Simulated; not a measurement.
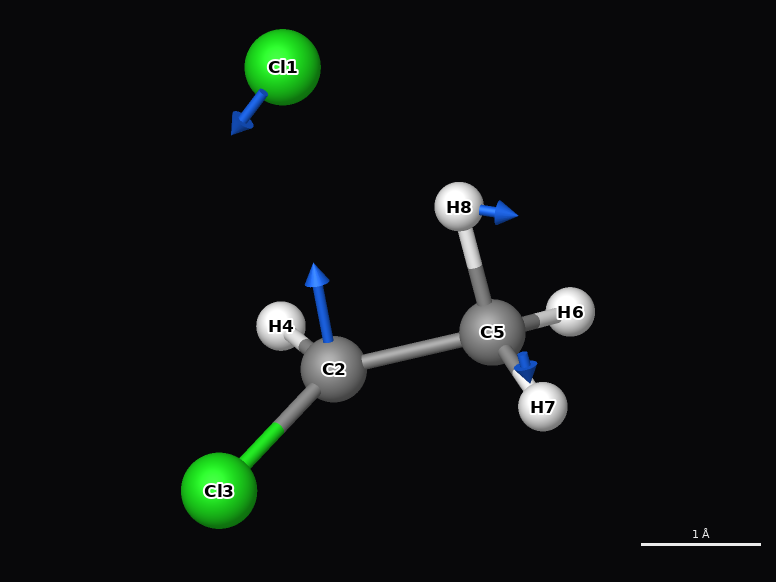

Arrows show the forces on the atoms, 1 Å of arrow for 1 eV/Å; forces under a tenth of the largest aren't drawn. Level of theory: PBE0-D4/def2-SVP.

On which atom is the force largest, and how large is it?

Answer. On C2: 0.72 eV/Å.

List the force components in the frame of the picture (x right, y up, z towards the viewer), in eV/Å.

```json
{"atom": "Cl1", "Fx": "−0.28", "Fy": "−0.37", "Fz": "−0.21"}
{"atom": "C2", "Fx": "−0.13", "Fy": "0.67", "Fz": "0.22"}
{"atom": "Cl3", "Fx": "0.01", "Fy": "0.00", "Fz": "0.00"}
{"atom": "H4", "Fx": "0.00", "Fy": "0.00", "Fz": "0.00"}
{"atom": "C5", "Fx": "0.07", "Fy": "−0.26", "Fz": "−0.10"}
{"atom": "H6", "Fx": "0.00", "Fy": "0.00", "Fz": "0.00"}
{"atom": "H7", "Fx": "0.00", "Fy": "0.00", "Fz": "0.00"}
{"atom": "H8", "Fx": "0.33", "Fy": "−0.05", "Fz": "0.09"}
```

Timing: the PBE0-D4/def2-SVP run behind this (8 atoms in its input) took 29 s of wall time on 4 threads of Arm Neoverse V1. The host was shared, so the time is rough. The program was a development build.
